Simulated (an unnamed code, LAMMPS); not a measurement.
# A ladder of settings on ionic liquid EMIM+ FSI- with water at 400 K (93 atoms), part 4 of 4

Aim: see how far forces, energy, pressure and gap of ionic liquid EMIM+ FSI- with water at 400 K (93 atoms) move when the settings change, and what each change costs. A setting counts as converged where the r.m.s. difference of forces stays under 1 % of the r.m.s. force.

unnamed code; Kohn-Sham DFT, PBE+D4, PAW (set soft_2), plane waves.

The cell: 18 C, 9 N, 39 H, 6 S, 15 O and 6 F. The network of contacts between molecules at the start is that of the classical potential that made the cell. The density was typed from a rule of thumb and may lie off the real one at this temperature. The Brillouin zone is sampled at Γ only, in a cell whose shortest periodic width is 10 Å.

So far. Step 9 (R2SCAN+rVV10 (500 eV)): Forces differ from the reference by 249 meV/Å r.m.s., 20 % of their size; the pressure by -2.4 GPa and the gap by +0.51 eV. It took 1.8 min and 10 cycles; the reference's time can't be set against it, since the two runs asked for unlike analyses. Step 10 (Another setting: crystal.symmetry.detect = false and …): Forces differ from the reference by 96 meV/Å r.m.s., 7.7 % of their size.

### Step 12. What the reference run shows (continued)

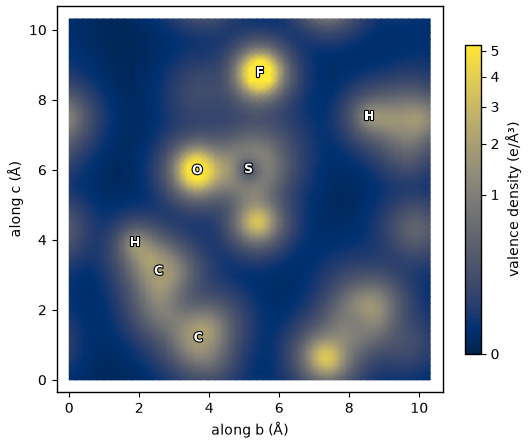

Valence density in the bc plane at fractional x = 0.546, with atoms of C and H and F and S and O within 0.2 Å of it. It is the smooth field of the valence electrons, not physical close to the nuclei. The map starts off the cell's origin, so that atoms lie inside it. The colour scale is stretched toward low values.

Mean Löwdin charges: C -0.17, F -0.40, H +0.25, N -0.24, O -0.73, S +2.41 e (they miss 1.7 % of the electrons, so they add up to more than the cell's charge). The largest share in the top eV of filled states is O p (65 % of the projected weight), and in the lowest eV of empty states C p (59 % of the projected weight).

### Step 13. Local order

Bonds and neighbours are counted at the geometry of the runs.

Density 1.41 g/cm³, 11.78 Å³ an atom.

g(r), total and by pair (bins of 0.2 Å):

| r (Å) | total | H-H | H-C | H-O | H-N | H-F | H-S |
| --- | --- | --- | --- | --- | --- | --- | --- |
| 0.90 | 0.11 | 0.00 | 0.00 | 0.79 | 0.00 | 0.00 | 0.00 |
| 1.10 | 3.28 | 0.00 | 17.20 | 3.54 | 0.00 | 0.00 | 0.00 |
| 1.30 | 0.78 | 0.00 | 0.00 | 0.00 | 0.00 | 0.00 | 0.00 |
| 1.50 | 1.42 | 0.00 | 0.00 | 0.00 | 0.00 | 0.00 | 0.00 |
| 1.70 | 0.66 | 2.55 | 0.00 | 0.75 | 0.00 | 0.00 | 0.00 |
| 1.90 | 0.52 | 1.86 | 0.32 | 0.41 | 0.97 | 0.00 | 0.00 |
| 2.10 | 1.06 | 0.38 | 1.61 | 0.00 | 6.21 | 0.89 | 0.00 |
| 2.30 | 0.83 | 0.94 | 0.85 | 0.28 | 0.50 | 0.38 | 0.00 |
| 2.50 | 1.10 | 1.56 | 0.28 | 1.19 | 0.00 | 0.62 | 0.00 |
| 2.70 | 1.02 | 1.03 | 1.62 | 1.52 | 0.84 | 0.50 | 1.03 |
| 2.90 | 0.83 | 1.15 | 1.04 | 1.25 | 0.75 | 0.42 | 0.87 |
| 3.10 | 0.84 | 1.18 | 1.08 | 0.86 | 0.53 | 0.95 | 0.79 |
| 3.30 | 0.96 | 0.78 | 1.69 | 0.75 | 1.03 | 1.34 | 0.52 |
| 3.50 | 0.78 | 0.85 | 0.51 | 1.22 | 0.41 | 0.75 | 1.07 |
| 3.70 | 0.88 | 1.33 | 0.64 | 0.82 | 0.18 | 1.10 | 1.50 |
| 3.90 | 0.93 | 0.75 | 0.90 | 1.33 | 1.16 | 0.97 | 1.00 |
| 4.10 | 1.03 | 0.92 | 1.15 | 0.89 | 1.31 | 0.55 | 0.79 |
| 4.30 | 0.95 | 0.98 | 0.68 | 1.01 | 1.34 | 0.92 | 1.22 |
| 4.50 | 0.96 | 0.62 | 0.83 | 0.99 | 0.92 | 1.38 | 1.01 |
| 4.70 | 0.99 | 1.02 | 0.99 | 0.88 | 0.91 | 1.51 | 0.67 |
| 4.90 | 1.11 | 0.96 | 1.01 | 1.04 | 0.78 | 1.69 | 1.39 |
| 5.10 | 1.13 | 0.93 | 1.17 | 1.23 | 1.34 | 0.79 | 0.94 |

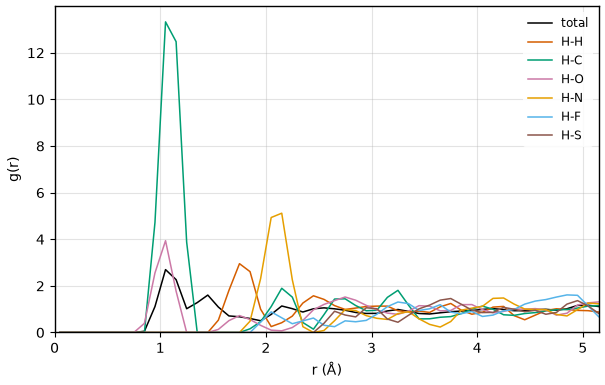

Pair distribution functions, lightly smoothed.

A closer look about C46, which bears the longest force: 10 atoms, nearest first, numbered in the order of the input, with positions taken from that point.

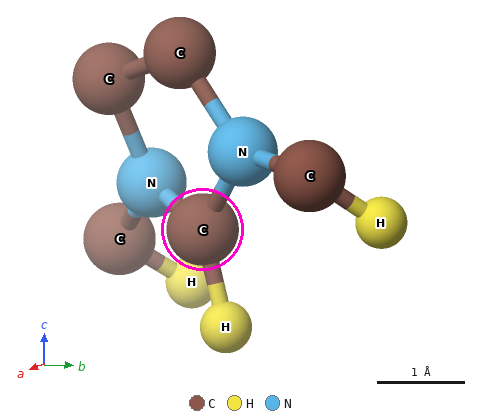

The atoms of the table, within 2.7 Å (arrows a, b, c point along x, y, z); some may hide others; the central atom is ringed.

| atom | x | y | z | distance (Å) | Löwdin charge (e) | Fx | Fy | Fz (eV/Å) |
| --- | --- | --- | --- | --- | --- | --- | --- | --- |
| C46 | 0.00 | 0.00 | 0.00 | 0.00 | 0.12 | -2.04 | 3.09 | -5.20 |
| H57 | 0.01 | 0.29 | -1.12 | 1.16 | 0.22 | 0.13 | 0.00 | 2.05 |
| N44 | -0.83 | -0.96 | 0.37 | 1.32 | 0.06 | 3.46 | -0.77 | 1.76 |
| N41 | 0.49 | 0.69 | 1.02 | 1.33 | 0.04 | 1.02 | -1.61 | 0.46 |
| C43 | -0.32 | -1.29 | 1.64 | 2.11 | -0.08 | -2.78 | -0.70 | 2.35 |
| C42 | 0.32 | -0.16 | 2.10 | 2.13 | -0.04 | 1.20 | -0.37 | 1.65 |
| C45 | -1.69 | -1.70 | -0.46 | 2.45 | -0.35 | 0.08 | -2.75 | 0.00 |
| C40 | 1.36 | 1.87 | 0.94 | 2.49 | -0.18 | -0.32 | 0.21 | 0.08 |
| H51 | 0.79 | 2.53 | 0.34 | 2.67 | 0.24 | -1.15 | 1.48 | -0.09 |
| H56 | -2.27 | -1.04 | -1.01 | 2.70 | 0.25 | -1.17 | 1.26 | -1.08 |

### Step 14. Summary of results

- free energy per atom: -294.1726 eV/atom
- pressure: 3.319 GPa
- r.m.s. force component: 1.237 eV/Å
- gap (highest filled to lowest empty level): 3.458 eV
- wall time of the 8 DFT runs: 6.5 min

Tightening the reference moves its forces by 0.0013 % with the preset high at the same cutoff, within the tolerance. No finished run tests a higher cutoff or a denser k-mesh on its own, so convergence there is open. Of the other numerical variants, support functions medium (0.47 %) stays within 1 % of the reference; cutoff 350 eV (1.5 %) lies over 1 %. Among the changes of functional, dispersion, potentials or spin set against this reference, functional PBE0+D4 moves the forces most, by 416 meV/Å r.m.s. (34 %). At 93 atoms the run with support functions medium takes roughly 14 times the time of plane waves (whose run also made extra analyses, so the like-for-like ratio is larger), in 15 SCF cycles against 10. In energy the support functions at preset levels lie below plane waves at 420 eV. Their grid holds more waves than that cutoff, so part of the difference is likely the reference's own basis error. The gap changes by +2.74 eV with PBE0 (besides, the parameters of the dispersion term change with the functional).

The highest filled and lowest empty levels differ by 3.46 eV (at Γ alone); a semilocal functional tends to put such gaps too low. In a disordered cell it changes from sample to sample and from frame to frame.

What to keep in mind: The force components of 1.2 eV/Å r.m.s. come partly from thermal motion and partly from the difference between the classical potential and DFT, above all in bond lengths inside molecules. The pressure of 3.3 GPa is that of one thermal frame, in which the classical model's bond lengths enter as well as the volume, without the kinetic term and with the strain of bonds inside molecules. Charged cells carry a uniform neutralising background, with no correction for images.

Wall times in the study that this comes from, which may hold more runs than are used here (H13C6S2N3O5F2, 93 atoms), on shared hosts:

| program | run | level | charge | k-mesh | cutoff | hardware | runs | wall time |
| --- | --- | --- | --- | --- | --- | --- | --- | --- |
| unnamed code | SCF and DOS | PBE+D4 | 0 | 1×1×1 | 420 eV | 4 threads of Intel Xeon Platinum 8488C (Sapphire Rapids) | 2 | 8 to 12 s each |
| unnamed code | SCF and DOS | PBE+D4, medium-accuracy support functions | 0 | 1×1×1 | 631 eV | 4 threads of Intel Xeon Platinum 8488C (Sapphire Rapids) | 1 | 1.9 min |
| unnamed code | SCF and DOS | PBEsol+D4 | 0 | 1×1×1 | 420 eV | 4 threads of Intel Xeon Platinum 8488C (Sapphire Rapids) | 1 | 9.4 s |
| unnamed code | SCF and DOS | PBE+D4 | 0 | 1×1×1 | 350 eV | 4 threads of Intel Xeon Platinum 8488C (Sapphire Rapids) | 1 | 7.8 s |
| unnamed code | SCF and DOS | PBE0+D4 | 0 | 1×1×1 | 420 eV | 4 threads of Intel Xeon Platinum 8488C (Sapphire Rapids) | 1 | 2 min |
| unnamed code | SCF and DOS | r2SCAN+rVV10 | 0 | 1×1×1 | 500 eV | 4 threads of Intel Xeon Platinum 8488C (Sapphire Rapids) | 1 | 1.8 min |
| unnamed code | SCF and DOS | PBE+D4 | +1 | 1×1×1 | 420 eV | 4 threads of Intel Xeon Platinum 8488C (Sapphire Rapids) | 1 | 14 s |

[Hosts, paths, dates, database ids (printed as entryN), source tags and the programs' standing remarks are cut or masked in the printed files.]
